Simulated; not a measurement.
Single-point calculation of Hf$_{2}$Ga$_{6}$WO$_{16}$ (part 1 of 2)

- system: Hf$_{2}$Ga$_{6}$WO$_{16}$ (disordered cell, 25 atoms in the cell)
- method: DFT PBE, scalar-relativistic, plane waves, PAW, no spin polarisation

It belongs to a series of runs on one base structure; here: last frame at 3000 K on a finer mesh. Figures and captions count atoms from 1; the log counts them from 0 in places.

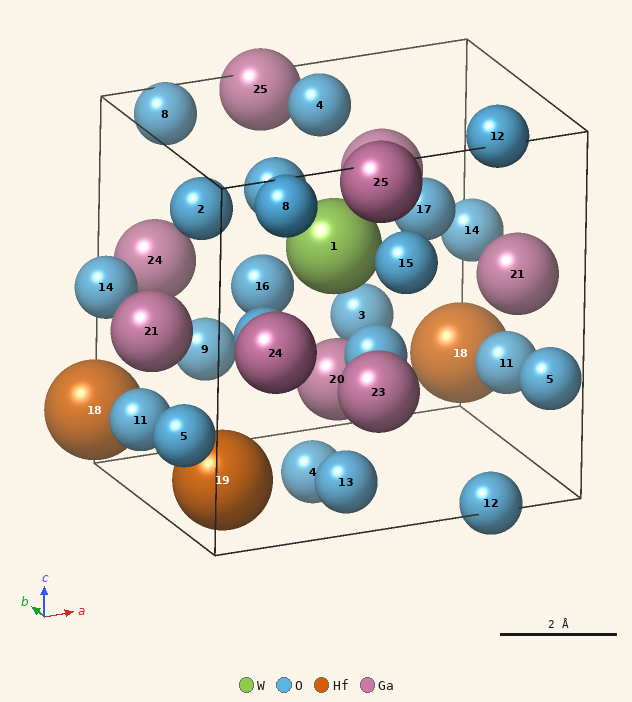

The input geometry (spheres-only view of the cell of the calculation, seen slightly off an axis; atoms are numbered from 1 in the order of the input).

Summary

- outcome: converged
- electrons treated: 240
- free energy: −73602.0927 eV
- Fermi energy: 10.563 eV
- gap on the k-point mesh: 0.16 eV
- pressure: 10.77 GPa
- largest force (length of the vector): 6.292 eV/Å
- hardware: 2 threads of Arm Neoverse V2, 24 GiB of memory available, shared host
- wall time: 67 s (CPU time 2.2 min)
- peak memory: 1.1 GiB

Notes

Spin–orbit coupling is left out, which matters for Hf and W.

Input file
```yaml
crystal:
  lattice:
    - [6.754696, 0.07035, 0.21337]
    - [0.07035, 6.652536, -0.190671]
    - [0.21337, -0.190671, 6.689251]
  atoms:
    - { symbol: W, position: [0.4839522026, 0.5169711354, 0.6378545495] }
    - { symbol: O, position: [0.0824184858, 0.4090079221, 0.8300492127] }
    - { symbol: O, position: [0.687747805, 0.8851200773, 0.3268365507] }
    - { symbol: O, position: [0.5043568592, 0.7174650446, 0.9692877973] }
    - { symbol: O, position: [0.9716201022, 0.185152074, 0.2844744043] }
    - { symbol: O, position: [0.574617324, 0.4285869892, 0.3486659862] }
    - { symbol: O, position: [0.2254266896, 0.2945478974, 0.4831940109] }
    - { symbol: O, position: [0.1781854203, 0.0027590335, 0.9242585007] }
    - { symbol: O, position: [0.2822657294, 0.9512925849, 0.2791115287] }
    - { symbol: O, position: [0.318005774, 0.5090470664, 0.8221718781] }
    - { symbol: O, position: [0.9828601947, 0.5752288762, 0.2282400962] }
    - { symbol: O, position: [0.7734842066, 0.0590819279, 0.0074792486] }
    - { symbol: O, position: [0.4443038848, 0.2634170446, 0.0651702217] }
    - { symbol: O, position: [0.9728145068, 0.8484144124, 0.5218668186] }
    - { symbol: O, position: [0.5491790694, 0.1185125207, 0.6830683245] }
    - { symbol: O, position: [0.3521198264, 0.7007814685, 0.5035841831] }
    - { symbol: O, position: [0.7531487708, 0.5893874222, 0.678922064] }
    - { symbol: Hf, position: [0.9690037696, 0.9123236838, 0.1724934031] }
    - { symbol: Hf, position: [0.1316072004, 0.3410802784, 0.0994076309] }
    - { symbol: Ga, position: [0.5500200746, 0.665725431, 0.2271334707] }
    - { symbol: Ga, position: [0.9861586147, 0.5089149584, 0.4861322237] }
    - { symbol: Ga, position: [0.7471623506, 0.9214191829, 0.7029293286] }
    - { symbol: Ga, position: [0.4960164186, 0.1654429446, 0.3280298304] }
    - { symbol: Ga, position: [0.1658603387, 0.0295944014, 0.5196864135] }
    - { symbol: Ga, position: [0.4461315283, 0.0285601629, 0.9419448742] }
basis:
  ecutwfc: 420
kpoints:
  mp_grid: { grid: [3, 3, 3] }
hamiltonian:
  xc: pbe
scf:
  occupations: { method: fermi_dirac, width: 0.2585 }
output:
  forces: true
  stress: true
  eigenvalues: true
  populations: true
  write_density: true
  write_potential: true
  elf: true
  volumetric_format: npy
```

Command:
```bash
dft run input.yaml --threads 2 --pin off --max-ram 5120MiB --backend cpu --events-out ev --progress --plain --runs-dir out
```

What the program printed
```
band count auto-derived: 152 (N_el = 240.0; filled up to band 120; 145 by the electrons, moments and atoms)
Engine: dft, aarch64-unknown-linux-gnu
Pseudopotentials: kind: paw
Pseudopotential: W, paw, valence charge 14, recommended cutoff 420 eV (normal), W.paw
Pseudopotential: O, paw, valence charge 6, recommended cutoff 420 eV (normal), O.paw
Pseudopotential: Hf, paw, valence charge 26, recommended cutoff 420 eV (normal), Hf.paw
Pseudopotential: Ga, paw, valence charge 13, recommended cutoff 420 eV (normal), Ga.paw
Functional definition: PBE
  parameter kappa = 0.804
  parameter beta = 0.06672455060314922
  exchange = pbe_x(kappa = kappa, mu = beta*pi^2/3)
  correlation = pbe_c(beta = beta)
Crystal: 25 atoms, lattice volume = 300.000 Å³
Basis set: ecut = 420 eV, 5873 PW (Γ), exchange–correlation on 96×90×90 points (8 copies of the dense FFT grid, shifted against one another)
Bands: 152, of which v1, the nominal top of the filled ones, is band 120 counted from 1 (119 counted from 0)
Symmetry: 1 space group operations
Space group: P1 (ITA 1), of the structure as read, at distance tolerance 6.7e-5 Å
k-points: 14 of 27 (time reversal used)
Non-local potential: W, projectors of the file, l = 0: 3, l = 1: 2, l = 2: 2, l = 3: 1
Non-local potential: O, projectors of the file, l = 0: 2, l = 1: 2, l = 2: 1
Non-local potential: Hf, projectors of the file, l = 0: 3, l = 1: 2, l = 2: 2, l = 3: 3
Non-local potential: Ga, projectors of the file, l = 0: 2, l = 1: 2, l = 2: 3, l = 3: 1
PAW form: soft (Blöchl's): semilocal exchange-correlation on the pseudo side does not see the compensation charge
PAW one-centre angular grid: W, 590 points (default); XC on 64 Gauss nodes
PAW one-centre angular grid: O, 110 points (default); XC on 64 Gauss nodes
PAW one-centre angular grid: Hf, 590 points (default); XC on 64 Gauss nodes
PAW one-centre angular grid: Ga, 590 points (default); XC on 64 Gauss nodes
Initial density: superposition of atomic densities (neutral atoms: chi_scale 0, normalization atom), corrected by the library's trained network
Initial wavefunctions: pseudopotential atomic-orbital guess
Functional: x = pbe(κ = 0.804, μ = 0.2195149727645171), c = pbe(β = 0.06672455060314922)
SCF iter   1: F=—  HF=-73602.186418 eV  |F-HF|=—  |Δ(HF+E_count)|=         —  Δρ=1.11e-2  dr2=5.51e-1  ethr=1.77e-3  ⟨swp⟩=5.0  Hψ=7975  notcnv=0
preconditioner: auto → LDOS  [metal: Δε(μ)=0.232 eV  Ē_g=16.440 eV  σ=0.259 eV  W_gap=0.21  n_scr=86 (ndim 8)  ℏωp=32.4 eV  f_vac=0.096  D(μ)=2.74/eV (n_scr^D=8)  β→1.0]
SCF iter   2: F=—  HF=-73602.141280 eV  |F-HF|=—  |Δ(HF+E_count)|=   4.51e-2  Δρ=8.55e-3  dr2=2.59e-1  ethr=2.29e-4  ⟨swp⟩=2.0  Hψ=3344  notcnv=0  defer=6
SCF iter   3: F=—  HF=-73602.102812 eV  |F-HF|=—  |Δ(HF+E_count)|=   3.85e-2  Δρ=4.13e-3  dr2=5.39e-2  ethr=1.08e-4  ⟨swp⟩=2.0  Hψ=3561  notcnv=0  defer=6
SCF iter   4: F=—  HF=-73602.093265 eV  |F-HF|=—  |Δ(HF+E_count)|=   9.55e-3  Δρ=9.89e-4  dr2=3.80e-3  ethr=2.24e-5  ⟨swp⟩=2.0  Hψ=3423  notcnv=0  defer=6
SCF iter   5: F=—  HF=-73602.092904 eV  |F-HF|=—  |Δ(HF+E_count)|=   3.61e-4  Δρ=4.77e-4  dr2=6.73e-4  ethr=1.58e-6  ⟨swp⟩=2.0  Hψ=2564  notcnv=0  defer=6
SCF iter   6: F=—  HF=-73602.092870 eV  |F-HF|=—  |Δ(HF+E_count)|=   3.40e-5  Δρ=2.45e-4  dr2=1.59e-4  ethr=2.81e-7  ⟨swp⟩=2.0  Hψ=3445  notcnv=0  defer=6
SCF iter   7: F=—  HF=-73602.092861 eV  |F-HF|=—  |Δ(HF+E_count)|=   8.98e-6  Δρ=1.39e-4  dr2=5.00e-5  ethr=6.64e-8  ⟨swp⟩=2.0  Hψ=2310  notcnv=0  defer=6
SCF iter   8: F=—  HF=-73602.092744 eV  |F-HF|=—  |Δ(HF+E_count)|=   1.17e-4  Δρ=7.15e-5  dr2=1.13e-5  ethr=2.08e-8  ⟨swp⟩=2.0  Hψ=2307  notcnv=0
SCF iter   9: F=—  HF=-73602.092746 eV  |F-HF|=—  |Δ(HF+E_count)|=   2.20e-6  Δρ=2.72e-5  dr2=1.51e-6  ethr=4.71e-9  ⟨swp⟩=2.0  Hψ=2873  notcnv=0
SCF iter  10: F=—  HF=-73602.092746 eV  |F-HF|=—  |Δ(HF+E_count)|=   5.20e-7  Δρ=1.03e-5  dr2=1.94e-7  ethr=6.30e-10  ⟨swp⟩=2.0  Hψ=3474  notcnv=0
SCF iter  11: F=-73602.092747 eV  HF=-73602.092747 eV  |F-HF|=4.64e-9  |Δ(HF+E_count)|=   8.61e-8  Δρ=3.43e-6  dr2=2.35e-8  ethr=4.17e-11  ⟨swp⟩=14.8  Hψ=14439  notcnv=0
SCF 1 converged in 11 iterations: F = -73602.092747 eV  dr2 = 2.35e-8
  greatest PAW one-centre occupation: 1.000 electrons in one spin orbital (limit 2), on the W atom at site 0 (counted from 0), in its partial waves of l = 0
```

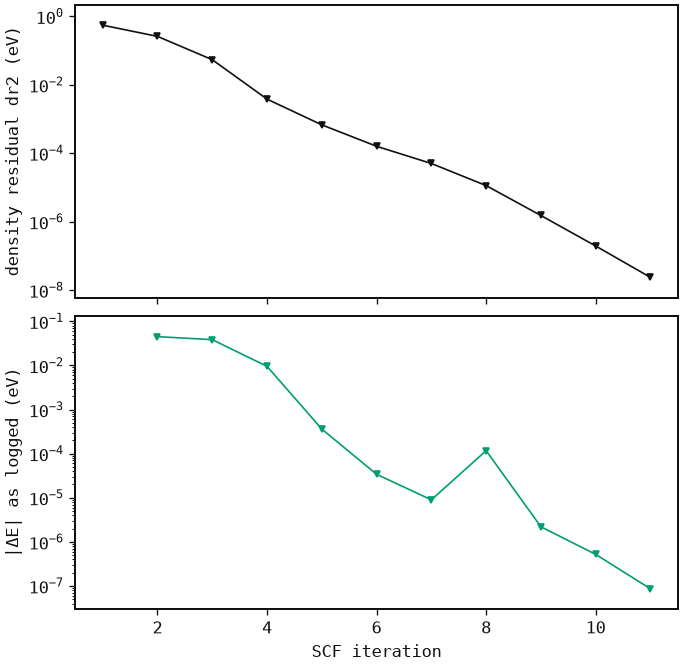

Convergence of the self-consistent field: density residual dr2 and size of the energy change against the SCF iteration. The residual falls at every step.

```
SCF converged after 11 iterations
Free energy (F): -73602.092747 eV
Harris-Foulkes:  -73602.092747 eV  (|F-HF|=4.64e-9)
Internal energy: -73601.422958 eV  (E = F + TS)
E sigma→0 (E₀):  -73601.757852 eV
Entropy (-TS):   -0.669788 eV (-26.792 meV/atom)
Fermi energy:    10.562967 eV
--- Per-component energies (eV) ---
  E_band       = -811.451950
  E_kinetic    = 4795.266736
  E_local      = -32873.603906  (includes V_loc(G=0)·N_el)
  E_nonlocal   = 875.791595
  E_hartree    = 14696.795206
  E_xc         = -2449.832217
  E_vxc        = -2611.228728  (∫ρ·V_xc dr)
  E_paw        = -36923.844610  (= ΣΔE_a)
  E_vpaw       = -391.302844  (= ΣTr[D̂ρ^β])
  E_aug_tail   = 0.037983  (compensation charges beyond the density's cutoff)
  E_ewald      = -21722.033745
  E_smearing   = -0.669788  (= −TS)
  E_closure    = -0.000000  (closes the sum)
  Σ components = -73602.092747   (vs F -73602.092747, Δ=0.00e0)
--- Forces (eV/Å), atoms counted from 1 ---
  atom   1  W      4.31602275     1.25282739    -4.30845981
  atom   2  O     -4.51308613    -1.19420004    -0.32981233
  atom   3  O     -1.17167334     0.64441238     0.28080538
  atom   4  O      1.05467268     2.19756896     0.14562784
  atom   5  O     -1.69382177     0.31899057     1.41757011
  atom   6  O      1.70076249    -0.48072070     1.35949825
  atom   7  O      1.29047888     2.14578237     0.41128602
  atom   8  O     -1.86537917    -0.01096999    -0.37863937
  atom   9  O      1.18480085    -0.05523541    -1.21965572
  atom  10  O     -2.96082927    -1.24181645     5.41107502
  atom  11  O     -0.11960058     1.99547093    -0.58693503
  atom  12  O      0.03810401    -1.94051624    -2.95268826
  atom  13  O     -1.38161726     2.38412174     2.19289720
  atom  14  O     -0.19539758     0.27972105     1.22701910
  atom  15  O     -0.17451475    -0.05095007    -1.44861071
  atom  16  O      0.51134377    -0.33627835     0.54932828
  atom  17  O      0.47564070    -0.01632657    -0.60941168
  atom  18  Hf    -0.04267793    -0.69873914    -1.51458507
  atom  19  Hf     1.87010859    -1.42992452    -3.45605612
  atom  20  Ga    -0.77861460     1.63278363    -0.66040015
  atom  21  Ga    -0.07843037    -0.00512732     3.20897867
  atom  22  Ga     1.33073715    -0.28747902     0.25791952
  atom  23  Ga     0.46251313    -1.83913013    -0.61106792
  atom  24  Ga     0.38684668     0.28408759     2.73608924
  atom  25  Ga     0.35378528    -3.54842137    -1.12182346
  max |Σ_I F_I| component: 1.74e-4 eV/Å
--- Stress (GPa, compression-positive) ---
       14.942743       6.409709      -2.149909
        6.409710       5.635922       4.280067
       -2.149909       4.280066      11.730320
  P = ⅓ Tr σ = 10.7697 GPa (107.697 kbar)
--- Band table (eV; the first three rows and the last of 14) ---
```
